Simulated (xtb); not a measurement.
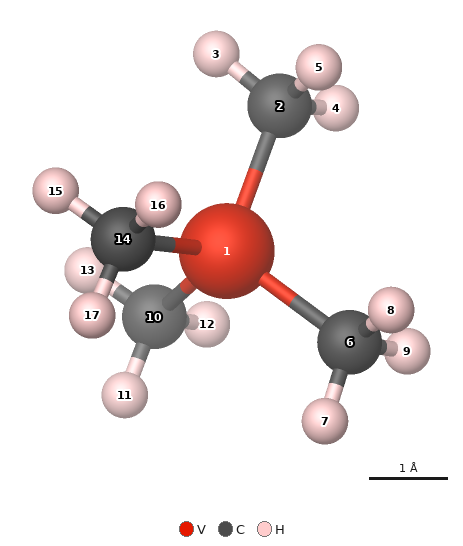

*The structure (ball-and-stick view, seen at a tilt; atoms are numbered from 1 in the order of the input). Sticks mark near contacts.*

Run report: C₄H₁₂V (charge −1), frequency calculation (part 1 of 2)

The run: frequency calculation of C₄H₁₂V, charge −1, multiplicity 3. Method and program: GFN2-xTB (xtb 6.7.1).

The geometry was optimised with GFN2-xTB.

### The input (geom.xyz)
```
17

V      0.00054100     0.00037000    -0.00023000
C     -0.00121800    -0.01504200     2.05520800
H     -1.02246700    -0.01605000     2.46997200
H      0.51080700     0.86462000     2.47831200
H      0.50688900    -0.90353500     2.46436300
C      1.93923600     0.00662100    -0.68340000
H      1.99235200     0.00975700    -1.78439100
H      2.50297200    -0.87709700    -0.34243600
H      2.49891200     0.89105500    -0.33763000
C     -0.97001800     1.68218400    -0.67474000
H     -0.99167400     1.73616500    -1.77548100
H     -0.48945900     2.60946100    -0.32229500
H     -2.01816600     1.72098000    -0.33581200
C     -0.96767200    -1.67352400    -0.69723000
H     -2.01373100    -1.72154100    -0.35309600
H     -0.48191200    -2.60465500    -0.36256600
H     -0.99538000    -1.70975900    -1.79854800
```

### File input.inp
```
$hess
   step=0.05
$end
```

Machine: 1 thread of Intel Xeon @ 2.70GHz, 189 GiB of memory available, shared host.

Run as:
```bash
xtb geom.xyz --chrg -1 --uhf 2 --hess -I input.inp > geom.out
```

### What the program printed
```
* xtb version 6.7.1
   ID    Z sym.   atoms
    1   23 V      1
    2    6 C      2, 6, 10, 14
    3    1 H      3-5, 7-9, 11-13, 15-17

           -------------------------------------------------
          |                Calculation Setup                |
           -------------------------------------------------

          program call               : xtb geom.xyz --chrg -1 --uhf 2 --hess -I input.inp
          coordinate file            : geom.xyz
          omp threads                :                     1

           -------------------------------------------------
          |                 G F N 2 - x T B                 |
           -------------------------------------------------

      * Hamiltonian:
        H0-scaling (s, p, d)           1.850000    2.230000    2.230000
        zeta-weighting                 0.500000
      * Dispersion:
        s8                             2.700000
        a1                             0.520000
        a2                             5.000000
        s9                             5.000000
      * Repulsion:
        kExp                           1.500000    1.000000
        rExp                           1.000000
      * Coulomb:
        alpha                          2.000000
        third order                    shell-resolved
        anisotropic                    true
        a3                             3.000000
        a5                             4.000000
        cn-shift                       1.200000
        cn-exp                         4.000000
        max-rad                        5.000000

          ...................................................
          :                      SETUP                      :
          :.................................................:
          :  # basis functions                  38          :
          :  # atomic orbitals                  37          :
          :  # shells                           23          :
          :  # electrons                        34          :
          :  max. iterations                   250          :
          :  Hamiltonian                  GFN2-xTB          :
          :  restarted?                      false          :
          :  GBSA solvation                  false          :
          :  PC potential                    false          :
          :  electronic temp.          300.0000000     K    :
          :  accuracy                    1.0000000          :
          :  -> integral cutoff          0.2500000E+02      :
          :  -> integral neglect         0.1000000E-07      :
          :  -> SCF convergence          0.1000000E-05 Eh   :
          :  -> wf. convergence          0.1000000E-03 e    :
          :  Broyden damping             0.4000000          :
          :  net charge                         -1          :
          :  unpaired electrons                  2          :
          ...................................................

 iter      E             dE          RMSdq      gap      omega  full diag
   1    -10.2205436 -0.102205E+02  0.193E+01    4.65       0.0  T
   2    -10.3947512 -0.174208E+00  0.160E+01    0.00       1.0  T
   3    -15.8876439 -0.549289E+01  0.664E+00    1.08       1.0  T
   4    -16.6725807 -0.784937E+00  0.334E+00    1.34       1.0  T
   5    -16.8490966 -0.176516E+00  0.140E+00    1.51       1.0  T
   6    -16.8581194 -0.902282E-02  0.114E+00    1.75       1.0  T
   7    -16.8802524 -0.221329E-01  0.296E-01    1.67       1.0  T
   8    -16.8813425 -0.109018E-02  0.236E-01    1.62       1.0  T
   9    -16.8821600 -0.817473E-03  0.102E-01    1.63       1.0  T
  10    -16.8818671  0.292941E-03  0.158E-01    1.65       1.0  T
  11    -16.8823419 -0.474808E-03  0.155E-02    1.64       1.6  T
  12    -16.8823457 -0.384616E-05  0.330E-03    1.64       7.4  T
  13    -16.8823459 -0.151428E-06  0.176E-03    1.64      13.8  T
  14    -16.8823459 -0.599895E-07  0.296E-04    1.64      81.9  T
  15    -16.8823459 -0.168951E-08  0.608E-06    1.64    3992.0  T

   *** convergence criteria satisfied after 15 iterations ***

         #    Occupation            Energy/Eh            Energy/eV
      -------------------------------------------------------------
         1        2.0000           -0.4044460             -11.0055
       ...           ...                  ...                  ...
        12        2.0000           -0.2689112              -7.3174
        13        2.0000           -0.2246881              -6.1141
        14        2.0000           -0.1591097              -4.3296
        15        2.0000           -0.1591022              -4.3294
        16        2.0000           -0.1590983              -4.3293
        17        1.0000           -0.0837515              -2.2790
        18        1.0000           -0.0837453              -2.2788 (HOMO)
        19                         -0.0235527              -0.6409 (LUMO)
        20                         -0.0235232              -0.6401
        21                         -0.0234465              -0.6380
        22                          0.2714473               7.3865
        23                          0.3058491               8.3226
       ...                                ...                  ...
        37                          1.2090685              32.9004
      -------------------------------------------------------------
                  HL-Gap            0.0601926 Eh            1.6379 eV
             Fermi-level           -0.0876165 Eh           -2.3842 eV

 transition dipole moment (au) for excitation:          17          18
     X       Y       Z
   0.0000   0.0000  -0.0000  total (au/Debye):    0.000   0.000
 dE (eV)             :    0.000
 oscillator strength :  0.45382E-14

 SCC (total)                   0 d,  0 h,  0 min,  0.011 sec
 SCC setup                      ...        0 min,  0.000 sec (  0.880%)
 Dispersion                     ...        0 min,  0.000 sec (  0.718%)
 classical contributions        ...        0 min,  0.000 sec (  0.231%)
 integral evaluation            ...        0 min,  0.001 sec ( 10.742%)
 iterations                     ...        0 min,  0.006 sec ( 50.805%)
 molecular gradient             ...        0 min,  0.003 sec ( 25.603%)
 printout                       ...        0 min,  0.001 sec ( 10.955%)

         :::::::::::::::::::::::::::::::::::::::::::::::::::::
         ::                     SUMMARY                     ::
         :::::::::::::::::::::::::::::::::::::::::::::::::::::
         :: total energy             -16.679313351148 Eh    ::
         :: gradient norm              0.000031412729 Eh/a0 ::
         :: HOMO-LUMO gap              1.637923527679 eV    ::
         ::.................................................::
         :: SCC energy               -16.882275257049 Eh    ::
         :: -> isotropic ES            0.108810013444 Eh    ::
         :: -> anisotropic ES          0.024548446854 Eh    ::
         :: -> anisotropic XC          0.006742938822 Eh    ::
         :: -> dispersion             -0.010112506704 Eh    ::
         :: repulsion energy           0.202961905901 Eh    ::
         :: add. restraining           0.000000000000 Eh    ::
         :: total charge              -1.000000000000 e     ::
         :::::::::::::::::::::::::::::::::::::::::::::::::::::

           -------------------------------------------------
          |                Numerical Hessian                |
           -------------------------------------------------
step length          :   0.05000
SCC accuracy         :   0.30000
Hessian scale factor :   1.00000
frozen atoms in %    :   0.00000    0
RMS gradient         :   0.00003
estimated CPU  time      0.01 min

writing file <hessian>.

 projected vibrational frequencies (cm⁻¹)
eigval :       -0.00    -0.00    -0.00     0.00     0.00     0.00
eigval :       80.46    98.17   103.06   107.18   109.02   109.41
eigval :      118.16   118.23   118.95   382.55   425.28   425.63
eigval :      426.00   492.11   492.73   493.51   540.05   541.02
eigval :      542.89   563.91   564.22  1252.41  1253.15  1253.62
eigval :     1277.11  1525.30  1526.41  1526.85  1527.70  1528.75
eigval :     1530.73  1531.13  1531.49  2820.09  2820.81  2821.90
eigval :     2834.80  2835.20  2837.35  2838.87  2840.59  2856.62
eigval :     2857.38  2858.13  2860.14
           -------------------------------------------------
          |                Property Printout                |
           -------------------------------------------------

    * Orbital Energies and Occupations

         #    Occupation            Energy/Eh            Energy/eV
      -------------------------------------------------------------
         1        2.0000           -0.4044460             -11.0055
       ...           ...                  ...                  ...
         6        2.0000           -0.2771951              -7.5429
         7        2.0000           -0.2771900              -7.5427
         8        2.0000           -0.2719522              -7.4002
         9        2.0000           -0.2719346              -7.3997
        10        2.0000           -0.2689197              -7.3177
        11        2.0000           -0.2689145              -7.3175
        12        2.0000           -0.2689113              -7.3174
        13        2.0000           -0.2246881              -6.1141
        14        2.0000           -0.1591097              -4.3296
        15        2.0000           -0.1591022              -4.3294
        16        2.0000           -0.1590983              -4.3293
        17        1.0000           -0.0837514              -2.2790
        18        1.0000           -0.0837452              -2.2788 (HOMO)
        19                         -0.0235527              -0.6409 (LUMO)
        20                         -0.0235232              -0.6401
        21                         -0.0234465              -0.6380
        22                          0.2714473               7.3865
        23                          0.3058491               8.3226
        24                          0.3058680               8.3231
        25                          0.3059102               8.3242
        26                          0.3761188              10.2347
        27                          0.3761208              10.2348
        28                          0.3761270              10.2349
        29                          0.3828391              10.4176
       ...                                ...                  ...
        37                          1.2090685              32.9004
      -------------------------------------------------------------
                  HL-Gap            0.0601926 Eh            1.6379 eV
             Fermi-level           -0.0876165 Eh           -2.3842 eV

     #   Z          covCN         q      C6AA      α(0)
     1  23 V        3.372     0.099   121.776    19.928
     2   6 C        3.610    -0.180    24.611     7.164
     3   1 H        0.923    -0.032     3.671     2.996
     4   1 H        0.923    -0.032     3.672     2.997
     5   1 H        0.923    -0.032     3.671     2.996
     6   6 C        3.610    -0.180    24.612     7.164
     7   1 H        0.923    -0.032     3.672     2.997
     8   1 H        0.923    -0.032     3.672     2.997
     9   1 H        0.923    -0.032     3.672     2.997
    10   6 C        3.610    -0.180    24.612     7.164
    11   1 H        0.923    -0.032     3.672     2.997
    12   1 H        0.923    -0.032     3.672     2.997
    13   1 H        0.923    -0.032     3.671     2.996
    14   6 C        3.610    -0.180    24.611     7.164
    15   1 H        0.923    -0.032     3.671     2.996
    16   1 H        0.923    -0.032     3.671     2.997
    17   1 H        0.923    -0.032     3.672     2.997

 Mol. C6AA /au·bohr⁶  :       2886.396600
 Mol. C8AA /au·bohr⁸  :      91066.707448
 Mol. α(0) /au        :         84.543199

Wiberg/Mayer (AO) data.
largest (>0.10) Wiberg bond orders for each atom

 ---------------------------------------------------------------------------
     #   Z sym  total        # sym  WBO       # sym  WBO       # sym  WBO
```
